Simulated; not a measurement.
# SiGeBH₅O: geometry optimisation

The task: find the minimum of SiGeBH₅O nearest to the start.

Method: RKS PBE0-D4/def2-SVP; program: unnamed code.

**1. The system as given**

SMILES `[GeH3][SiH]1BO1`, 9 atoms, charge 0, spin multiplicity 1.

Atoms are counted from 1 here; the program's logs count them from 0.

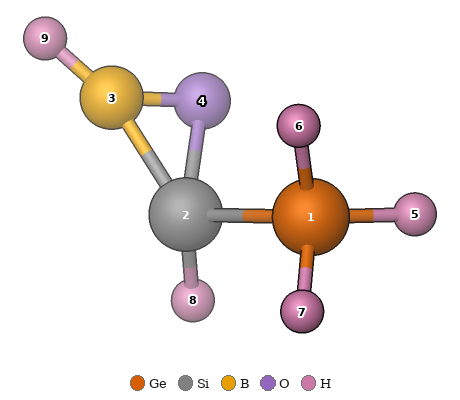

As it starts; germanium orange, silicon grey, boron amber, oxygen purple, hydrogen pink; atoms are numbered from 1 in the order of the file.

As a file:

```mol
BGeH5OSi
  3D, bonds by distance, orders not assigned

  9  9  0  0  0  0  0  0  0  0999 V2000
   -0.4545    1.5932   -0.0150 Ge  0  0
    0.7797   -0.4305   -0.2968 Si  0  0
    0.3746   -2.0796    0.6436 B   0  0
   -0.4356   -1.8266   -0.3855 O   0  0
   -1.4449    1.8050   -1.1914 H   0  0
   -1.2561    1.5216    1.3097 H   0  0
    0.5071    2.8089    0.0461 H   0  0
    1.5797   -0.4524   -1.5726 H   0  0
    0.4385   -2.9859    1.4447 H   0  0
  1  2  8  0
  1  5  8  0
  1  6  8  0
  1  7  8  0
  2  3  8  0
  2  4  8  0
  2  8  8  0
  3  4  8  0
  3  9  8  0
M  END
```

**2. Relaxation**

input.yaml

```yaml
crystal:
  periodic: [false, false, false]
  atoms:
    - { symbol: Ge, position_ang: [-0.45446, 1.593164, -0.014995] }
    - { symbol: Si, position_ang: [0.779734, -0.430537, -0.296817] }
    - { symbol: B, position_ang: [0.374563, -2.079588, 0.643648] }
    - { symbol: O, position_ang: [-0.435601, -1.826605, -0.385488] }
    - { symbol: H, position_ang: [-1.44489, 1.805042, -1.191395] }
    - { symbol: H, position_ang: [-1.256139, 1.521613, 1.309695] }
    - { symbol: H, position_ang: [0.507051, 2.808943, 0.046145] }
    - { symbol: H, position_ang: [1.579711, -0.452413, -1.572634] }
    - { symbol: H, position_ang: [0.438532, -2.985919, 1.44474] }
basis:
  gaussian: { orbitals: def2-SVP }
hamiltonian:
  xc: pbe0
  dispersion: d4
output:
  forces: true
relax:
  f_tol: 0.003
  max_steps: 120
```

Started as:

```
$ dft run input.yaml --threads 1 --pin off --max-ram 2560MiB --backend cpu --events-out ev --progress --plain --runs-dir out
```

Output:

```text
Warning: RAYON_NUM_THREADS=1 ignored (pool sized by the plan → 1); use --threads N
The last accepted step is kept in <dir> (removed where the run ends without a failure and the disk answers)
Engine: dft, aarch64-unknown-linux-gnu
Functional definition: PBE0
  parameter a = 0.25
  parameter kappa = 0.804
  parameter beta = 0.06672455060314922
  exchange = (1 - a)*pbe_x(kappa = kappa, mu = beta*pi^2/3) + a*exact_x
  correlation = pbe_c(beta = beta)
1091 factors; integrals over basis functions are off by at most 4.0e-4 eV
mean field evaluation 1: about -67171.1996 eV, gradient 4.6e1 eV
mean field evaluation 2: about -67150.1272 eV, gradient 1.1e2 eV
mean field evaluation 4: about -67175.3401 eV, gradient 4.9e0 eV
mean field evaluation 8: about -67175.4077 eV, gradient 5.3e-2 eV
mean field evaluation 16: about -67175.4077 eV, gradient 1.3e-5 eV
mean field -67175.40766070 eV, -2468.6506984042 hartree, gradient 1.3e-5 eV, S^2 0.000000; 0 other end points of the search recorded, 0 dependent functions left out
the calculation of the forces begins
reference -67175.40769015 eV, -2468.6506994861 hartree; 32, 32 occupied and 71, 71 virtual orbitals, 1091 factors
relax step   1: F+E_penalty+E_count = -67175.56552516 eV  Δ(F+E_penalty+E_count) = +0.000e0 eV  max|allowed force component| = 6.847e-1 eV/Å  Δτ_max = 0.0000 Å  (27 SCF iters, accepted)
these checks for a lower state are left out or cut short: starts, cluster_reference, orbital_swaps, neighbouring_geometries, increment
1091 factors; integrals over basis functions are off by at most 4.0e-4 eV
mean field -67175.42336311 eV, -2468.6512754569 hartree, gradient 1.3e-5 eV, S^2 0.000000; 0 other end points of the search recorded, 0 dependent functions left out
the calculation of the forces begins
reference -67175.42339249 eV, -2468.6512765367 hartree; 32, 32 occupied and 71, 71 virtual orbitals, 1091 factors
relax step   2: F+E_penalty+E_count = -67175.58168043 eV  Δ(F+E_penalty+E_count) = -1.616e-2 eV  max|allowed force component| = 3.292e-1 eV/Å  Δτ_max = 0.0209 Å  (31 SCF iters, accepted)
these checks for a lower state are left out or cut short: starts, cluster_reference, orbital_swaps, neighbouring_geometries, increment
1091 factors; integrals over basis functions are off by at most 4.1e-4 eV
mean field -67175.42817306 eV, -2468.6514522194 hartree, gradient 1.3e-5 eV, S^2 0.000000; 0 other end points of the search recorded, 0 dependent functions left out
the calculation of the forces begins
reference -67175.42820244 eV, -2468.6514532992 hartree; 32, 32 occupied and 71, 71 virtual orbitals, 1091 factors
relax step   3: F+E_penalty+E_count = -67175.58662305 eV  Δ(F+E_penalty+E_count) = -4.943e-3 eV  max|allowed force component| = 8.112e-2 eV/Å  Δτ_max = 0.0174 Å  (31 SCF iters, accepted)
these checks for a lower state are left out or cut short: starts, cluster_reference, orbital_swaps, neighbouring_geometries, increment
1091 factors; integrals over basis functions are off by at most 4.1e-4 eV
mean field evaluation 32: about -67175.4062 eV, gradient 9.2e-3 eV
mean field -67175.42910877 eV, -2468.6514866060 hartree, gradient 1.2e-5 eV, S^2 0.000000; 0 other end points of the search recorded, 0 dependent functions left out
the calculation of the forces begins
reference -67175.42913813 eV, -2468.6514876850 hartree; 32, 32 occupied and 71, 71 virtual orbitals, 1091 factors
relax step   4: F+E_penalty+E_count = -67175.58735808 eV  Δ(F+E_penalty+E_count) = -7.350e-4 eV  max|allowed force component| = 1.185e-1 eV/Å  Δτ_max = 0.0206 Å  (32 SCF iters, accepted)
these checks for a lower state are left out or cut short: starts, cluster_reference, orbital_swaps, neighbouring_geometries, increment
1091 factors; integrals over basis functions are off by at most 4.1e-4 eV
mean field -67175.42970749 eV, -2468.6515086085 hartree, gradient 1.3e-5 eV, S^2 0.000000; 0 other end points of the search recorded, 0 dependent functions left out
the calculation of the forces begins
reference -67175.42973685 eV, -2468.6515096875 hartree; 32, 32 occupied and 71, 71 virtual orbitals, 1091 factors
relax step   5: F+E_penalty+E_count = -67175.58792652 eV  Δ(F+E_penalty+E_count) = -5.684e-4 eV  max|allowed force component| = 5.335e-2 eV/Å  Δτ_max = 0.0069 Å  (31 SCF iters, accepted)
these checks for a lower state are left out or cut short: starts, cluster_reference, orbital_swaps, neighbouring_geometries, increment
1091 factors; integrals over basis functions are off by at most 4.1e-4 eV
mean field -67175.43000998 eV, -2468.6515197250 hartree, gradient 2.4e-5 eV, S^2 0.000000; 0 other end points of the search recorded, 0 dependent functions left out
the calculation of the forces begins
reference -67175.43003933 eV, -2468.6515208037 hartree; 32, 32 occupied and 71, 71 virtual orbitals, 1091 factors
relax step   6: F+E_penalty+E_count = -67175.58819018 eV  Δ(F+E_penalty+E_count) = -2.637e-4 eV  max|allowed force component| = 2.462e-2 eV/Å  Δτ_max = 0.0100 Å  (23 SCF iters, accepted)
these checks for a lower state are left out or cut short: starts, cluster_reference, orbital_swaps, neighbouring_geometries, increment
1091 factors; integrals over basis functions are off by at most 4.1e-4 eV
mean field -67175.43017336 eV, -2468.6515257290 hartree, gradient 2.6e-5 eV, S^2 0.000000; 0 other end points of the search recorded, 0 dependent functions left out
the calculation of the forces begins
reference -67175.43020271 eV, -2468.6515268075 hartree; 32, 32 occupied and 71, 71 virtual orbitals, 1091 factors
relax step   7: F+E_penalty+E_count = -67175.58831167 eV  Δ(F+E_penalty+E_count) = -1.215e-4 eV  max|allowed force component| = 1.718e-2 eV/Å  Δτ_max = 0.0099 Å  (23 SCF iters, accepted)
these checks for a lower state are left out or cut short: starts, cluster_reference, orbital_swaps, neighbouring_geometries, increment
1091 factors; integrals over basis functions are off by at most 4.1e-4 eV
mean field -67175.43027208 eV, -2468.6515293569 hartree, gradient 1.8e-5 eV, S^2 0.000000; 0 other end points of the search recorded, 0 dependent functions left out
the calculation of the forces begins
reference -67175.43030143 eV, -2468.6515304353 hartree; 32, 32 occupied and 71, 71 virtual orbitals, 1091 factors
relax step   8: F+E_penalty+E_count = -67175.58839476 eV  Δ(F+E_penalty+E_count) = -8.309e-5 eV  max|allowed force component| = 1.530e-2 eV/Å  Δτ_max = 0.0096 Å  (24 SCF iters, accepted)
these checks for a lower state are left out or cut short: starts, cluster_reference, orbital_swaps, neighbouring_geometries, increment
1091 factors; integrals over basis functions are off by at most 4.1e-4 eV
mean field evaluation 64: about -67175.4073 eV, gradient 2.6e-3 eV
mean field -67175.43045363 eV, -2468.6515360288 hartree, gradient 1.3e-5 eV, S^2 0.000000; 0 other end points of the search recorded, 0 dependent functions left out
the calculation of the forces begins
reference -67175.43048298 eV, -2468.6515371075 hartree; 32, 32 occupied and 71, 71 virtual orbitals, 1091 factors
relax step   9: F+E_penalty+E_count = -67175.58854456 eV  Δ(F+E_penalty+E_count) = -1.498e-4 eV  max|allowed force component| = 2.619e-2 eV/Å  Δτ_max = 0.0226 Å  (32 SCF iters, accepted)
these checks for a lower state are left out or cut short: starts, cluster_reference, orbital_swaps, neighbouring_geometries, increment
1091 factors; integrals over basis functions are off by at most 4.1e-4 eV
mean field -67175.43058892 eV, -2468.6515410005 hartree, gradient 1.3e-5 eV, S^2 0.000000; 0 other end points of the search recorded, 0 dependent functions left out
the calculation of the forces begins
reference -67175.43061826 eV, -2468.6515420788 hartree; 32, 32 occupied and 71, 71 virtual orbitals, 1091 factors
relax step  10: F+E_penalty+E_count = -67175.58870388 eV  Δ(F+E_penalty+E_count) = -1.593e-4 eV  max|allowed force component| = 3.847e-2 eV/Å  Δτ_max = 0.0317 Å  (30 SCF iters, accepted)
these checks for a lower state are left out or cut short: starts, cluster_reference, orbital_swaps, neighbouring_geometries, increment
1091 factors; integrals over basis functions are off by at most 4.1e-4 eV
mean field -67175.43068942 eV, -2468.6515446938 hartree, gradient 1.3e-5 eV, S^2 0.000000; 0 other end points of the search recorded, 0 dependent functions left out
the calculation of the forces begins
reference -67175.43071875 eV, -2468.6515457716 hartree; 32, 32 occupied and 71, 71 virtual orbitals, 1091 factors
relax step  11: F+E_penalty+E_count = -67175.58881811 eV  Δ(F+E_penalty+E_count) = -1.142e-4 eV  max|allowed force component| = 2.990e-2 eV/Å  Δτ_max = 0.0230 Å  (32 SCF iters, accepted)
these checks for a lower state are left out or cut short: starts, cluster_reference, orbital_swaps, neighbouring_geometries, increment
1091 factors; integrals over basis functions are off by at most 4.1e-4 eV
mean field -67175.43069041 eV, -2468.6515447302 hartree, gradient 2.2e-5 eV, S^2 0.000000; 0 other end points of the search recorded, 0 dependent functions left out
the calculation of the forces begins
reference -67175.43071973 eV, -2468.6515458077 hartree; 32, 32 occupied and 71, 71 virtual orbitals, 1091 factors
relax step  12: F+E_penalty+E_count = -67175.58885783 eV  Δ(F+E_penalty+E_count) = -3.972e-5 eV  max|allowed force component| = 1.985e-2 eV/Å  Δτ_max = 0.0140 Å  (25 SCF iters, accepted)
these checks for a lower state are left out or cut short: starts, cluster_reference, orbital_swaps, neighbouring_geometries, increment
1091 factors; integrals over basis functions are off by at most 4.1e-4 eV
mean field -67175.43074689 eV, -2468.6515468060 hartree, gradient 7.0e-5 eV, S^2 0.000000; 0 other end points of the search recorded, 0 dependent functions left out
the calculation of the forces begins
reference -67175.43077622 eV, -2468.6515478835 hartree; 32, 32 occupied and 71, 71 virtual orbitals, 1091 factors
relax step  13: F+E_penalty+E_count = -67175.58892897 eV  Δ(F+E_penalty+E_count) = -7.113e-5 eV  max|allowed force component| = 6.004e-3 eV/Å  Δτ_max = 0.0045 Å  (21 SCF iters, accepted)
these checks for a lower state are left out or cut short: starts, cluster_reference, orbital_swaps, neighbouring_geometries, increment
1091 factors; integrals over basis functions are off by at most 4.1e-4 eV
mean field evaluation 96: about -67175.4308 eV, gradient 2.9e-5 eV
mean field -67175.43076173 eV, -2468.6515473514 hartree, gradient 5.0e-5 eV, S^2 0.000000; 0 other end points of the search recorded, 0 dependent functions left out
the calculation of the forces begins
reference -67175.43079105 eV, -2468.6515484287 hartree; 32, 32 occupied and 71, 71 virtual orbitals, 1091 factors
relax step  14: F+E_penalty+E_count = -67175.58893497 eV  Δ(F+E_penalty+E_count) = -6.007e-6 eV  max|allowed force component| = 1.345e-2 eV/Å  Δτ_max = 0.0023 Å  (21 SCF iters, accepted)
these checks for a lower state are left out or cut short: starts, cluster_reference, orbital_swaps, neighbouring_geometries, increment
1091 factors; integrals over basis functions are off by at most 4.1e-4 eV
mean field -67175.43077127 eV, -2468.6515477017 hartree, gradient 1.0e-5 eV, S^2 0.000000; 0 other end points of the search recorded, 0 dependent functions left out
the calculation of the forces begins
reference -67175.43080058 eV, -2468.6515487791 hartree; 32, 32 occupied and 71, 71 virtual orbitals, 1091 factors
relax step  15: F+E_penalty+E_count = -67175.58893975 eV  Δ(F+E_penalty+E_count) = -4.775e-6 eV  max|allowed force component| = 3.583e-3 eV/Å  Δτ_max = 0.0021 Å  (24 SCF iters, accepted)
these checks for a lower state are left out or cut short: starts, cluster_reference, orbital_swaps, neighbouring_geometries, increment
1091 factors; integrals over basis functions are off by at most 4.1e-4 eV
mean field -67175.43076896 eV, -2468.6515476169 hartree, gradient 1.2e-5 eV, S^2 0.000000; 0 other end points of the search recorded, 0 dependent functions left out
the calculation of the forces begins
reference -67175.43079827 eV, -2468.6515486942 hartree; 32, 32 occupied and 71, 71 virtual orbitals, 1091 factors
relax step  16: F+E_penalty+E_count = -67175.58894252 eV  Δ(F+E_penalty+E_count) = -2.770e-6 eV  max|allowed force component| = 1.243e-3 eV/Å  Δτ_max = 0.0018 Å  (24 SCF iters, accepted)
1091 factors; integrals over basis functions are off by at most 4.1e-4 eV
mean field -67175.43076896 eV, -2468.6515476169 hartree, gradient 1.2e-5 eV, S^2 0.000000; 1 other end points of the search recorded, 0 dependent functions left out
the calculation of the forces begins
reference -67175.43079828 eV, -2468.6515486942 hartree; 32, 32 occupied and 71, 71 virtual orbitals, 1091 factors
Total energy: -67175.58897183 eV, -2468.6573614652 hartree
Atom 0 at    -0.462911     1.586696    -0.022833 Å, force     0.000225     0.000189    -0.000044 eV/Å
Atom 1 at     0.719923    -0.445693    -0.344536 Å, force    -0.000250     0.001243    -0.000778 eV/Å
Atom 2 at     0.410773    -2.054713     0.662443 Å, force    -0.000170    -0.000488     0.000754 eV/Å
Atom 3 at    -0.434216    -1.841531    -0.337252 Å, force    -0.000052    -0.000813     0.000319 eV/Å
Atom 4 at    -1.366483     1.903006    -1.228955 Å, force     0.000486    -0.000176     0.000670 eV/Å
Atom 5 at    -1.328682     1.475467     1.243609 Å, force     0.000355     0.000067    -0.000779 eV/Å
Atom 6 at     0.540000     2.741595     0.156052 Å, force    -0.000438    -0.000125    -0.000001 eV/Å
Atom 7 at     1.497692    -0.474336    -1.619346 Å, force    -0.000172     0.000098     0.000394 eV/Å
Atom 8 at     0.512405    -2.936791     1.473717 Å, force     0.000017     0.000007    -0.000536 eV/Å
Dipole moment:     0.142876     0.180753     0.045654 e Å
```

It took 80 s on 1 thread of Arm Neoverse V2, shared host; peak memory 0.23 GiB.

The steps of the relaxation:

| step | energy from step 1 (eV) | largest force component (eV/Å) |
| --- | --- | --- |
| 1 | 0.0000 | 0.6847 |
| 2 | -0.0162 | 0.3292 |
| 3 | -0.0211 | 0.0811 |
| 4 | -0.0218 | 0.1185 |
| 5 | -0.0224 | 0.0534 |
| 6 | -0.0227 | 0.0246 |
| 7 | -0.0228 | 0.0172 |
| 8 | -0.0229 | 0.0153 |
| 9 | -0.0230 | 0.0262 |
| 10 | -0.0232 | 0.0385 |
| 11 | -0.0233 | 0.0299 |
| 12 | -0.0233 | 0.0198 |
| 13 | -0.0234 | 0.0060 |
| 14 | -0.0234 | 0.0134 |
| 15 | -0.0234 | 0.0036 |
| 16 | -0.0234 | 0.0012 |

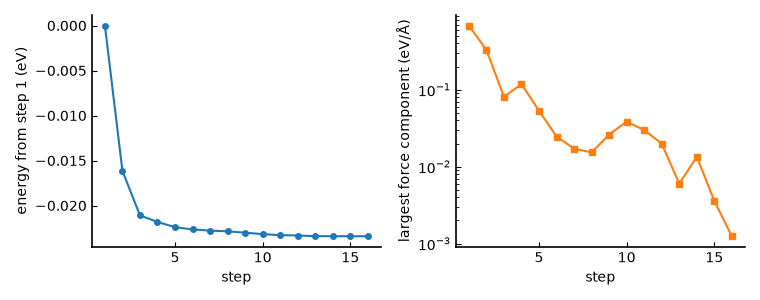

Energy and force, step by step.

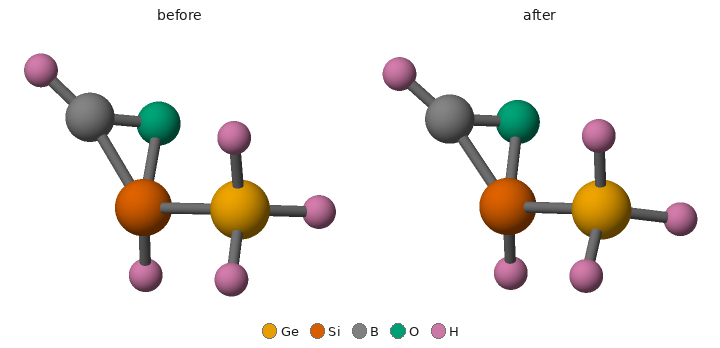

Before and after, at one scale.

Bond lengths before and after, largest changes first:

| bond | before (Å) | after (Å) | change (Å) |
| --- | --- | --- | --- |
| Si2–O4 | 1.853 | 1.811 | -0.042 |
| Si2–B3 | 1.941 | 1.923 | -0.018 |
| Ge1–Si2 | 2.387 | 2.373 | -0.014 |
| Ge1–H5 | 1.552 | 1.540 | -0.012 |
| Si2–H8 | 1.506 | 1.494 | -0.012 |
| Ge1–H6 | 1.550 | 1.538 | -0.012 |
| Ge1–H7 | 1.551 | 1.540 | -0.011 |
| B3–H9 | 1.211 | 1.203 | -0.009 |

**3. Summary of results**

| quantity | value |
| --- | --- |
| energy gained | 0.0234 eV |
| root mean square move | 0.092 Å |
| dipole moment | 1.13 D |

What this shows: Bond lengths: Ge1–Si2 2.373 Å, Ge1–H5 1.540 Å, Ge1–H6 1.538 Å, Ge1–H7 1.540 Å, Si2–B3 1.923 Å, Si2–O4 1.811 Å, Si2–H8 1.494 Å, B3–O4 1.326 Å, B3–H9 1.203 Å. Angles: Si2–Ge1–H5 111.2°, Si2–Ge1–H6 109.3°, Si2–Ge1–H7 109.5°, H5–Ge1–H6 109.2°, H5–Ge1–H7 108.6°, H6–Ge1–H7 109.0°, Ge1–Si2–B3 124.4°, Ge1–Si2–O4 110.0°, Ge1–Si2–H8 113.1°, B3–Si2–O4 41.5°, B3–Si2–H8 121.0°, O4–Si2–H8 108.7°, Si2–B3–O4 64.7°, Si2–B3–H9 162.4°, O4–B3–H9 132.9°, Si2–O4–B3 73.8°. No frequencies were computed here.
